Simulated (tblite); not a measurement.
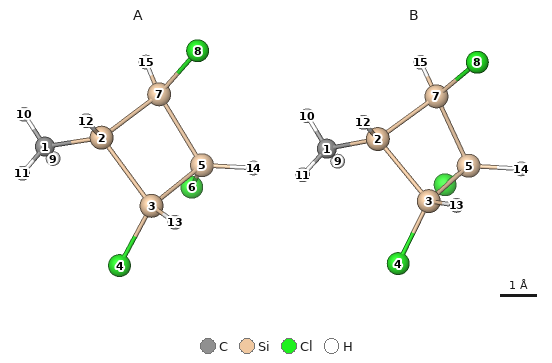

Two geometries of CH₇Cl₃Si₄, drawn at one scale. One is the start of a relaxation, the other its converged end. The picture is a ball-and-stick view, seen face on.

Theory: tblite, GFN2-xTB geometry optimisation, gas phase. 

Question: Which of the two is the end point?

Answer: Structure A is the relaxed one. The energy falls by 0.510 eV in 86 geometry steps. Cl6 moves most after the best rigid fit: 0.65 Å. Largest moves by element: Cl 0.65 Å, H 0.51 Å, Si 0.29 Å, C 0.25 Å. Near-neighbour distances that change, for instance: Si2–Si3 2.269 → 2.391 Å, Si3–Si5 2.277 → 2.385 Å, Si5–Si7 2.278 → 2.375 Å, C1–Si2 1.848 → 1.907 Å. Among the angles between lasting bonds that change: Cl8–Si7–H15 109.8° → 102.1°, Cl4–Si3–H13 110.5° → 102.9°, C1–Si2–H12 112.5° → 105.7°.

The GFN2-xTB geometry optimisation behind this (15 atoms in its input) needed 2.4 s of wall time on one thread of Arm Neoverse N1, with a peak memory of 0.18 GiB. The host was shared, so the time is rough.
